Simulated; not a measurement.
# 1T-CdI2 monolayer in a perpendicular field

What dipole does a perpendicular field induce in the 1T-CdI2 monolayer, and does the gap follow? A positive field points along +c.

Calculated with an electronic-structure code; plane-wave DFT, PBE-D3(BJ), built-in PAW (set soft_1); PAW set soft_1.

### Step 1. Starting point

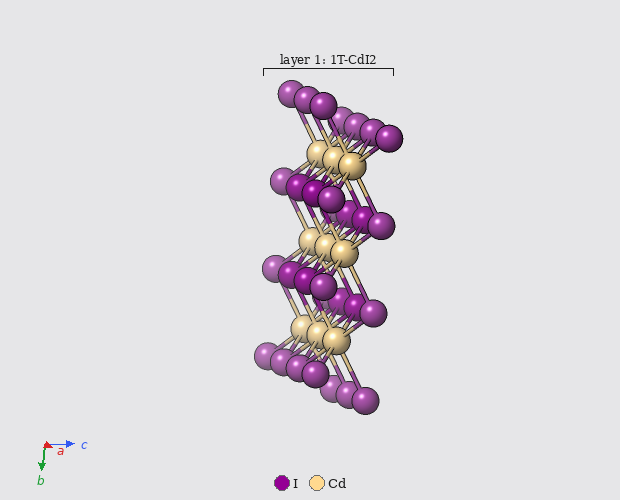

The starting structure, seen from the side, with the c axis across the page (iodine purple, cadmium orange). 2×2×1 cells are drawn. Some periodic images of atoms are drawn too.

The cell holds 3 atoms: 2 I and 1 Cd. Its edges and angles: a = 4.330 Å, b = 4.330 Å, c = 35.823 Å, α = 90.0°, β = 90.0°, γ = 120.0°. Vacuum lies along c.

### Step 2. Relaxation

The starting cell is a guess, so the in-plane lattice and the atoms are relaxed first, with the slab cut off from its images along the normal.

Contents of input.yaml:

```yaml
crystal:
  lattice:
    - [4.33, 0.0, 0.0]
    - [-2.165, 3.7498899984, 0.0]
    - [0.0, 0.0, 35.8229326579]
  atoms:
    - { symbol: I, position: [0.6666666667, 0.3333333333, 0.4661818216] }
    - { symbol: Cd, position: [0.0, 0.0, 0.5] }
    - { symbol: I, position: [0.3333333333, 0.6666666667, 0.5338181784] }
  periodic: [true, true, false]
kpoints:
  mp_grid: { grid: [12, 12, 1] }
hamiltonian:
  xc: pbe
  dispersion: d3bj
  pseudopotentials: { kind: paw, paw: { folder: soft_1 } }
scf:
  occupations: { method: fermi_dirac, width: 0.05 }
  convergence: { dr2_threshold: 1.0e-09 }
relax:
  f_tol: 0.004
  max_steps: 90
  cell: {}
output:
  write_potential: true
  write_density: true
  volumetric_format: npy
```

Command:

```console
> dft run input.yaml --threads 2 --pin off --max-ram 3072MiB --backend cpu --events-out ev --progress --plain --runs-dir out
```

Numbers of over 12 decimals in the logs are rounded to 6 here.

Log:

```text
Warning: relax.cell: scf.convergence.dr2_threshold = 1e-9 eV is looser than the 1.94389585141e-10 eV advised for a relaxation that steers and ends on the stress (1e-10 eV for each atom of the cell: 3, times the square of relax.cell.stress_2d_tol = 0.05 N/m over 12.4 Å (the atoms' height at the walk's start and 5 Å past either face), 4.025e-2 GPa, over a crystal's default 0.05). What an SCF threshold leaves in a stress goes as its square root, and in the free energy as the threshold itself, and one threshold admits the most on a small cell: [figures from the program's tests cut] Set scf.convergence.dr2_threshold to 1.94389585141e-10 eV or tighter. [rest of the remark cut]
Engine: dft, x86_64-unknown-linux-gnu
Pseudopotentials: kind: paw
Pseudopotential: I, paw, valence charge 17, recommended cutoff 420 eV (normal), soft_1/I.paw
Pseudopotential: Cd, paw, valence charge 20, recommended cutoff 420 eV (normal), soft_1/Cd.paw
Functional definition: PBE
  parameter kappa = 0.804
  parameter beta = 0.066725
  exchange = pbe_x(kappa = kappa, mu = beta*pi^2/3)
  correlation = pbe_c(beta = beta)
Crystal: 3 atoms, lattice volume = 581.658 Å³
Basis set: ecut = 420 eV, 11417 PW (Γ), exchange–correlation on 60×60×480 points (8 copies of the dense FFT grid, shifted against one another)
Bands: 33, of which v1, the nominal top of the filled ones, is band 27 counted from 1 (26 counted from 0)
Symmetry: 12 space group operations
Space group: P-3m1 (ITA 164), of the structure as read, at distance tolerance 8.3e-5 Å
k-points: 19 of 144
Non-local potential: I, projectors of the file, l = 0: 2, l = 1: 2, l = 2: 2, l = 3: 1
Non-local potential: Cd, projectors of the file, l = 0: 3, l = 1: 2, l = 2: 2, l = 3: 1
PAW form: soft (Blöchl's): semilocal exchange-correlation on the pseudo side does not see the compensation charge
PAW one-centre angular grid: I, 590 points (default); XC on 64 Gauss nodes
PAW one-centre angular grid: Cd, 590 points (default); XC on 64 Gauss nodes
Initial density: superposition of atomic densities (neutral atoms: chi_scale 0, normalization atom)
Initial wavefunctions: pseudopotential atomic-orbital guess
Functional: x = pbe(κ = 0.804, μ = 0.219515), c = pbe(β = 0.066725)
iter 1 solved again at ethr=1.89e-3 eV; its pass at ethr=3.10e-3 eV (dr2=1.02e0 eV) is discarded
SCF iter   1: F=—  HF=-23281.944514 eV  |F-HF|=—  |Δ(HF+E_count)|=         —  Δρ=8.93e-3  dr2=1.02e0  ethr=1.89e-3  ⟨swp⟩=1.6  Hψ=5759  notcnv=0
preconditioner: auto → Resta (q_TF=auto, 1.836 Å⁻¹)  ε∞=1.5  [insulator: Δε(μ)=3.129 eV  Ē_g=11.420 eV  σ=0.050 eV  W_gap=1.00  n_scr=74 (ndim 8)  ℏωp=7.9 eV  f_vac=0.821  D(μ)=0.00/eV (n_scr^D=0)  ε∞_Penn≈1.5  vacuum switching on, ρ_ref=9.5e-3 e/Å³]
SCF iter   2: F=—  HF=-23281.626120 eV  |F-HF|=—  |Δ(HF+E_count)|=   3.18e-1  Δρ=4.46e-3  dr2=7.65e-2  ethr=1.89e-3  ⟨swp⟩=4.7  Hψ=1332  notcnv=0  defer=2
SCF iter   3: F=—  HF=-23281.607145 eV  |F-HF|=—  |Δ(HF+E_count)|=   1.90e-2  Δρ=1.60e-3  dr2=1.25e-2  ethr=1.42e-4  ⟨swp⟩=3.5  Hψ=1456  notcnv=0  defer=30
SCF iter   4: F=—  HF=-23281.606645 eV  |F-HF|=—  |Δ(HF+E_count)|=   5.00e-4  Δρ=4.21e-4  dr2=6.29e-4  ethr=2.31e-5  ⟨swp⟩=2.7  Hψ=1233  notcnv=0  defer=30
SCF iter   5: F=—  HF=-23281.606791 eV  |F-HF|=—  |Δ(HF+E_count)|=   1.47e-4  Δρ=8.41e-5  dr2=3.91e-5  ethr=1.16e-6  ⟨swp⟩=3.1  Hψ=1005  notcnv=0  defer=30
SCF iter   6: F=—  HF=-23281.606800 eV  |F-HF|=—  |Δ(HF+E_count)|=   9.25e-6  Δρ=2.60e-5  dr2=6.45e-6  ethr=7.25e-8  ⟨swp⟩=4.4  Hψ=1479  notcnv=0  defer=30
SCF iter   7: F=—  HF=-23281.606801 eV  |F-HF|=—  |Δ(HF+E_count)|=   3.76e-7  Δρ=7.80e-6  dr2=2.96e-7  ethr=1.19e-8  ⟨swp⟩=3.4  Hψ=1260  notcnv=0  defer=30
SCF iter   8: F=—  HF=-23281.606897 eV  |F-HF|=—  |Δ(HF+E_count)|=   9.58e-5  Δρ=1.44e-6  dr2=1.29e-8  ethr=5.48e-10  ⟨swp⟩=3.1  Hψ=1098  notcnv=0  defer=30
SCF iter   9: F=-23281.606897 eV  HF=-23281.606897 eV  |F-HF|=1.41e-9  |Δ(HF+E_count)|=   1.52e-8  Δρ=2.54e-7  dr2=2.47e-10  ethr=1.85e-12  ⟨swp⟩=13.7  Hψ=4861  notcnv=0
SCF 1 converged in 9 iterations: F = -23281.606897 eV  dr2 = 2.47e-10
  greatest PAW one-centre occupation: 1.000 electrons in one spin orbital (limit 2), on the Cd atom at site 1 (counted from 0), in its partial waves of l = 0
relax step   1: F+E_penalty+E_count = -23281.60689664 eV  Δ(F+E_penalty+E_count) = +0.000e0 eV  max|allowed force component| = 3.216e0 eV/Å  Δτ_max = 0.0000 Å  P = +7.845 N/m  Ω = 581.658 Å³  fix = [c, alpha, beta]  reactions: c +0.000 N/m  (9 SCF iters, accepted)
Crystal: 3 atoms, lattice volume = 589.039 Å³
Basis set: ecut = 420 eV, 11633 PW (Γ), exchange–correlation on 60×60×480 points (8 copies of the dense FFT grid, shifted against one another)
Initial density: handed on by an earlier stage of this run
Initial wavefunctions: those handed on with the density
iter 1 solved again at ethr=3.17e-5 eV; its pass at ethr=3.10e-3 eV (dr2=1.71e-2 eV) is discarded
SCF iter   1: F=—  HF=-23282.615498 eV  |F-HF|=—  |Δ(HF+E_count)|=         —  Δρ=1.98e-3  dr2=1.45e-2  ethr=3.17e-5  ⟨swp⟩=3.8  Hψ=4897  notcnv=0
preconditioner: auto → Resta (q_TF=auto, 1.832 Å⁻¹)  ε∞=1.5  [insulator: Δε(μ)=2.838 eV  Ē_g=11.562 eV  σ=0.050 eV  W_gap=1.00  n_scr=74 (ndim 8)  ℏωp=7.8 eV  f_vac=0.811  D(μ)=0.00/eV (n_scr^D=0)  ε∞_Penn≈1.5  vacuum switching on, ρ_ref=9.7e-3 e/Å³]
SCF iter   2: F=—  HF=-23282.615537 eV  |F-HF|=—  |Δ(HF+E_count)|=   3.95e-5  Δρ=9.53e-4  dr2=2.80e-3  ethr=2.69e-5  ⟨swp⟩=2.5  Hψ=886  notcnv=0
SCF iter   3: F=—  HF=-23282.616489 eV  |F-HF|=—  |Δ(HF+E_count)|=   9.52e-4  Δρ=2.57e-4  dr2=5.76e-4  ethr=5.19e-6  ⟨swp⟩=2.5  Hψ=1135  notcnv=0
SCF iter   4: F=—  HF=-23282.616466 eV  |F-HF|=—  |Δ(HF+E_count)|=   2.32e-5  Δρ=6.71e-5  dr2=1.82e-5  ethr=1.07e-6  ⟨swp⟩=3.5  Hψ=1097  notcnv=0
SCF iter   5: F=—  HF=-23282.616485 eV  |F-HF|=—  |Δ(HF+E_count)|=   1.90e-5  Δρ=2.89e-5  dr2=4.66e-6  ethr=3.37e-8  ⟨swp⟩=2.9  Hψ=1343  notcnv=0
SCF iter   6: F=—  HF=-23282.616578 eV  |F-HF|=—  |Δ(HF+E_count)|=   9.27e-5  Δρ=4.41e-6  dr2=8.82e-8  ethr=8.64e-9  ⟨swp⟩=2.9  Hψ=1291  notcnv=0
SCF iter   7: F=—  HF=-23282.616578 eV  |F-HF|=—  |Δ(HF+E_count)|=   4.14e-8  Δρ=1.28e-6  dr2=6.67e-9  ethr=1.63e-10  ⟨swp⟩=3.4  Hψ=1381  notcnv=0
SCF iter   8: F=-23282.616578 eV  HF=-23282.616578 eV  |F-HF|=3.46e-10  |Δ(HF+E_count)|=   1.49e-8  Δρ=2.53e-7  dr2=3.06e-10  ethr=1.85e-12  ⟨swp⟩=12.4  Hψ=4483  notcnv=0
SCF 2 converged in 8 iterations: F = -23282.616578 eV  dr2 = 3.06e-10
[...]
SCF iter   2: F=—  HF=-23282.999084 eV  |F-HF|=—  |Δ(HF+E_count)|=   1.73e-3  Δρ=9.77e-4  dr2=3.58e-3  ethr=3.26e-5  ⟨swp⟩=2.1  Hψ=805  notcnv=0
SCF iter   3: F=—  HF=-23282.999813 eV  |F-HF|=—  |Δ(HF+E_count)|=   7.29e-4  Δρ=2.88e-4  dr2=1.05e-3  ethr=6.63e-6  ⟨swp⟩=2.5  Hψ=1121  notcnv=0
SCF iter   4: F=—  HF=-23282.999659 eV  |F-HF|=—  |Δ(HF+E_count)|=   1.54e-4  Δρ=1.03e-4  dr2=4.50e-5  ethr=1.94e-6  ⟨swp⟩=3.7  Hψ=1096  notcnv=0
SCF iter   5: F=—  HF=-23282.999674 eV  |F-HF|=—  |Δ(HF+E_count)|=   1.52e-5  Δρ=3.87e-5  dr2=8.11e-6  ethr=8.33e-8  ⟨swp⟩=3.1  Hψ=1108  notcnv=0
SCF iter   6: F=—  HF=-23282.999664 eV  |F-HF|=—  |Δ(HF+E_count)|=   1.01e-5  Δρ=6.90e-6  dr2=3.53e-7  ethr=1.50e-8  ⟨swp⟩=3.2  Hψ=1276  notcnv=0  defer=1
SCF iter   7: F=—  HF=-23282.999769 eV  |F-HF|=—  |Δ(HF+E_count)|=   1.05e-4  Δρ=2.37e-6  dr2=2.23e-8  ethr=6.54e-10  ⟨swp⟩=3.5  Hψ=1283  notcnv=0  defer=3
SCF iter   8: F=—  HF=-23282.999769 eV  |F-HF|=—  |Δ(HF+E_count)|=   3.44e-8  Δρ=4.60e-7  dr2=1.66e-9  ethr=4.13e-11  ⟨swp⟩=3.0  Hψ=1119  notcnv=0  defer=3
SCF iter   9: F=-23282.999769 eV  HF=-23282.999769 eV  |F-HF|=7.28e-12  |Δ(HF+E_count)|=   1.56e-9  Δρ=1.60e-7  dr2=1.73e-10  ethr=1.85e-12  ⟨swp⟩=11.1  Hψ=4223  notcnv=0
SCF 3 converged in 9 iterations: F = -23282.999769 eV  dr2 = 1.73e-10
relax step   3: F+E_penalty+E_count = -23282.99976879 eV  Δ(F+E_penalty+E_count) = -3.832e-1 eV  max|allowed force component| = 4.550e-1 eV/Å  Δτ_max = 0.1987 Å  P = +0.200 N/m  Ω = 582.372 Å³  energy of the carried Pulay correction = -1.749e-5 eV  fix = [c, alpha, beta]  reactions: c +0.000 N/m  (9 SCF iters, accepted)
[...]
relax step   4: F+E_penalty+E_count = -23283.05089559 eV  Δ(F+E_penalty+E_count) = -5.113e-2 eV  max|allowed force component| = 3.676e-2 eV/Å  Δτ_max = 0.1022 Å  P = -0.281 N/m  Ω = 570.162 Å³  energy of the carried Pulay correction = +2.863e-4 eV  fix = [c, alpha, beta]  reactions: c -0.000 N/m  (8 SCF iters, accepted)
[...]
relax step   5: F+E_penalty+E_count = -23283.05391233 eV  Δ(F+E_penalty+E_count) = -3.017e-3 eV  max|allowed force component| = 2.354e-2 eV/Å  Δτ_max = 0.0221 Å  P = -0.218 N/m  Ω = 564.260 Å³  energy of the carried Pulay correction = +4.370e-4 eV  fix = [c, alpha, beta]  reactions: c -0.000 N/m  (7 SCF iters, accepted)
[...]
relax step   6: F+E_penalty+E_count = -23283.05487483 eV  Δ(F+E_penalty+E_count) = -9.625e-4 eV  max|allowed force component| = 2.441e-2 eV/Å  Δτ_max = 0.0017 Å  P = +0.028 N/m  Ω = 559.285 Å³  energy of the carried Pulay correction = +5.661e-4 eV  fix = [c, alpha, beta]  reactions: c +0.000 N/m  (6 SCF iters, accepted)
[...]
relax step   7: F+E_penalty+E_count = -23283.05501593 eV  Δ(F+E_penalty+E_count) = -1.411e-4 eV  max|allowed force component| = 5.213e-4 eV/Å  Δτ_max = 0.0056 Å  P = -0.003 N/m  Ω = 558.842 Å³  energy of the carried Pulay correction = +5.778e-4 eV  fix = [c, alpha, beta]  reactions: c -0.000 N/m  (6 SCF iters, accepted)
Initial wavefunctions: pseudopotential atomic-orbital guess (no wavefunctions were taken with the density)
iter 1 solved again at ethr=7.36e-7 eV; its pass at ethr=3.10e-3 eV (dr2=3.98e-4 eV) is discarded
SCF iter   1: F=—  HF=-23283.054628 eV  |F-HF|=—  |Δ(HF+E_count)|=         —  Δρ=2.23e-5  dr2=5.45e-7  ethr=7.36e-7  ⟨swp⟩=5.1  Hψ=6935  notcnv=0
eigensolver tolerance schedule: the retry pair's looser diagonalisation over-reported the residual by 728.55 of it (diagonalisation noise at 0.21 of the residual, at the tolerance the schedule requests for it); recorded, not acted on — ethr = c·dr2/N_el stays at c = 1.0e-1
preconditioner: auto → Resta (q_TF=auto, 1.848 Å⁻¹)  ε∞=1.5  [insulator: Δε(μ)=2.445 eV  Ē_g=11.240 eV  σ=0.050 eV  W_gap=1.00  n_scr=74 (ndim 8)  ℏωp=8.0 eV  f_vac=0.794  D(μ)=0.00/eV (n_scr^D=0)  ε∞_Penn≈1.5  vacuum switching on, ρ_ref=9.2e-3 e/Å³]
SCF iter   2: F=—  HF=-23283.054500 eV  |F-HF|=—  |Δ(HF+E_count)|=   1.27e-4  Δρ=9.95e-6  dr2=1.41e-7  ethr=1.01e-9  ⟨swp⟩=4.4  Hψ=1679  notcnv=0
SCF iter   3: F=—  HF=-23283.054501 eV  |F-HF|=—  |Δ(HF+E_count)|=   1.85e-7  Δρ=3.57e-6  dr2=1.42e-8  ethr=2.60e-10  ⟨swp⟩=3.6  Hψ=1358  notcnv=0
SCF iter   4: F=-23283.054501 eV  HF=-23283.054501 eV  |F-HF|=1.55e-9  |Δ(HF+E_count)|=   2.49e-8  Δρ=5.11e-7  dr2=3.87e-10  ethr=1.85e-12  ⟨swp⟩=26.9  Hψ=6083  notcnv=0
SCF 8 converged in 4 iterations: F = -23283.054501 eV  dr2 = 3.87e-10
relax step   8: F+E_penalty+E_count = -23283.05450061 eV  Δ(F+E_penalty+E_count) = +5.153e-4 eV  max|allowed force component| = 5.685e-4 eV/Å  Δτ_max = 0.0000 Å  P = -0.005 N/m  Ω = 558.842 Å³  fix = [c, alpha, beta]  reactions: c -0.000 N/m  stress off target by 4.99e-3 N/m on what of the cell is left free  SCF on the basis re-selected at this cell (its energy is not comparable with the rows above)  (4 SCF iters)
basis re-selected at this cell: Δ(F+E_penalty+E_count) = +5.153e-4 eV, ΔP = -0.002 N/m vs the last step (what re-selecting the basis moved, of the pressure what is left beyond the Pulay correction that the steps carried, after the strain that the cell walked since its last selection, with what the two solves' SCF thresholds leave and, on support functions, any second-order correction that the steps lacked; it is no m [...]
SCF converged after 4 iterations
Free energy (F): -23283.054501 eV
Harris-Foulkes:  -23283.054501 eV  (|F-HF|=1.55e-9)
Internal energy: -23283.054501 eV  (E = F + TS)
E sigma→0 (E₀):  -23283.054501 eV
Fermi energy:    -5.025618 eV
--- Per-component energies (eV) ---
  E_band       = -1929.513101
  E_kinetic    = 758.035458
  E_local      = -130775.103139  (includes V_loc(G=0)·N_el)
  E_nonlocal   = 351.302507
  E_hartree    = 64684.151618
  E_xc         = -371.819865
  E_vxc        = -417.353524  (∫ρ·V_xc dr)
  E_paw        = -13666.946554  (= ΣΔE_a)
  E_vpaw       = -1214.694906  (= ΣTr[D̂ρ^β])
  E_aug_tail   = -0.004646  (compensation charges beyond the density's cutoff)
  E_ewald      = 55738.076411
  E_disp       = -0.746291  (pairwise vdW)
  E_smearing   = -0.000000  (= −TS)
  E_closure    = -0.000000  (closes the sum)
  Σ components = -23283.054501   (vs F -23283.054501, Δ=0.00e0)
--- Forces (eV/Å), atoms counted from 1 ---
  atom   1  I      0.00000000     0.00000000    -0.00056853
  atom   2  Cd     0.00000000     0.00000000     0.00000000
  atom   3  I      0.00000000    -0.00000000     0.00056853
  max |Σ_I F_I| component: 0.00e0 eV/Å
--- 2D stress c σ (N/m, compression-positive) ---
       -0.004990       0.000000      -0.000000
        0.000000      -0.004990       0.000000
       -0.000000       0.000000      -0.000000
  P = ½ c Tr σ = -0.0050 N/m
--- Band table (eV; the first three rows and the last of 19) ---
  k-point 0: bands = [... 23 lower, -6.5587, -6.5587, -6.2817, -6.2817, -3.3999, -1.7288 (-1.7288°), -0.4081 (-0.4091°), -0.3220, ... 2 higher]
  k-point 1: bands = [... 23 lower, -6.8585, -6.6581, -6.4918, -6.2786, -3.1963, -1.4388 (-1.4388°), -0.4921 (-0.4923°), -0.3547 (-0.3555°), ... 2 higher]
  k-point 2: bands = [... 23 lower, -7.0730, -6.9602, -6.8824, -6.3055, -2.9200, -1.1223 (-1.1223°), -0.4579 (-0.4580°), -0.2108 (-0.2112°), ... 2 higher]
  k-point 18: bands = [... 23 lower, -8.5785, -8.3059, -6.9095, -6.9095, -3.2129, -0.2035, -0.2035, 1.2964, ... 2 higher]
  ° read free of the cell's end (the report's vacuum.weakly_bound_levels)
--- Relaxed structure (7 steps of the walk, 7 accepted, 1 SCFs on fresh bases) ---
  F+E_penalty+E_count = -23283.05450061 eV   max|allowed force component| = 5.685e-4 eV/Å   (the final SCF, on the basis selected at the relaxed cell)
  cell:  # Å, volume = 558.8417 Å³
    - [4.244226, 0, 0]
    - [-2.122113, 3.675608, 0]
    - [0, 0, 35.8229326579]
  atoms:
    - { symbol: I, position: [0.666667, 0.333333, 0.451508] }
    - { symbol: Cd, position: [0, 0, 0.500000] }
    - { symbol: I, position: [0.333333, 0.666667, 0.548492] }
```

Run time: 47 s. Hardware: 2 threads of Intel Xeon 6975P-C (Granite Rapids), shared host; peak memory 0.9 GiB.

Relaxation path:

```
step  energy less that of the first step (eV)  largest force component (eV/Å)  volume (Å³)
   1                                   0.0000                          3.2162       581.66
   2                                  -1.0097                          1.5892       589.04
   3                                  -1.3929                          0.4550       582.37
   4                                  -1.4440                          0.0368       570.16
   5                                  -1.4470                          0.0235       564.26
   6                                  -1.4480                          0.0244       559.29
   7                                  -1.4481                          0.0005       558.84
  8*                                  -1.4476                          0.0006       558.84
```

Relaxation steps marked * repeat the geometry before them on a plane-wave basis chosen anew for their cell, so energy and pressure can jump there.

The run keeps the 12 symmetry operations that it works with, so distortions that break them were not tested.

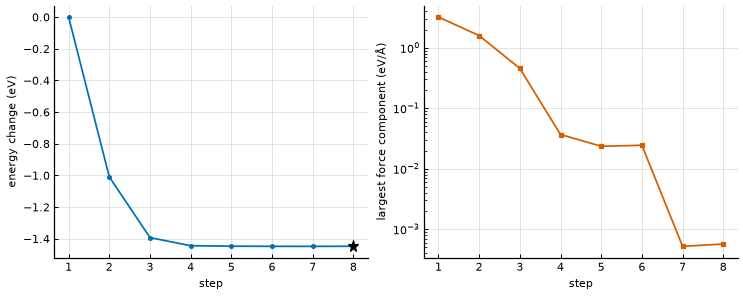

Energy and largest force along the relaxation. Stars mark steps on a basis chosen anew.

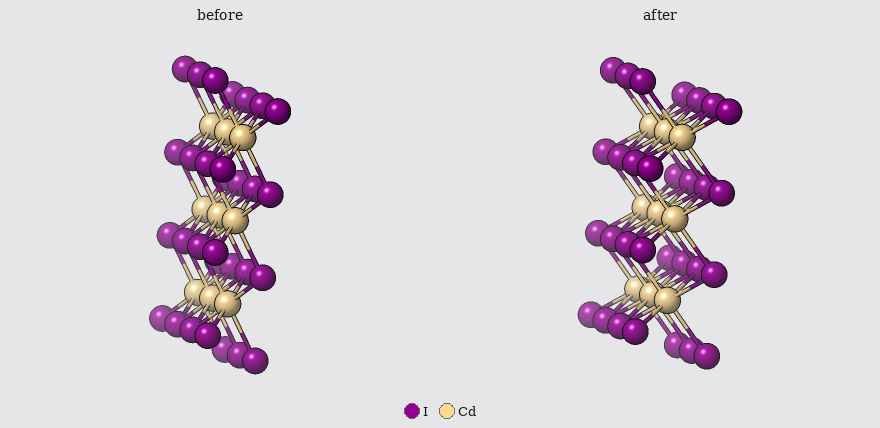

Before and after, at one scale.

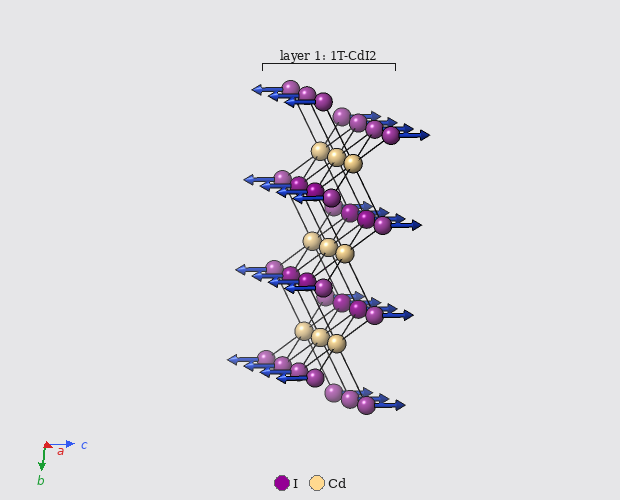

Displacements in the relaxation, exaggerated, measured against the changing cell; the longest in the cell stands for 0.53 Å. 2×2×1 cells are drawn. Some periodic images of atoms are drawn too.

```
cell as run  before  after  change
      a (Å)   4.330  4.244  -2.0 %
      b (Å)   4.330  4.244  -2.0 %
```

The atoms that moved most (Å, along periodic axes as changes of fractional coordinates times the final cell, across vacuum about the mean position):

```
atom     dx     dy      dz  length
  I3  0.000  0.000   0.526   0.526
  I1  0.000  0.000  -0.526   0.526
```

Final coordinates:

```xyz
3
Lattice="4.2442 0.0000 0.0000 -2.1221 3.6756 0.0000 0.0000 0.0000 35.8229" Properties=species:S:1:pos:R:3
I     2.1221    1.2252   16.1744
Cd    0.0000    0.0000   17.9115
I     0.0000    2.4504   19.6486
```

Numbers from this step:

```
gap on the k-mesh : 2.445 eV
```

The lattice constant a goes from 4.330 to 4.244 Å.

(Continued in part 2 of 2.)

[Logs are printed without paths, hosts, clocks, repeated set-up lines and the standing remarks that a program may print on its own settings, such as how far it seeks lower states.]

[Hosts, paths, dates, database ids (printed as entryN), source tags and the programs' standing remarks are cut or masked in the printed files.]

[Maps of the electrostatic potential energy from the program leave out the sawtooth potential of an applied field or a dipole correction, so their vacuum need not be flat; planar profiles and work functions include it.]
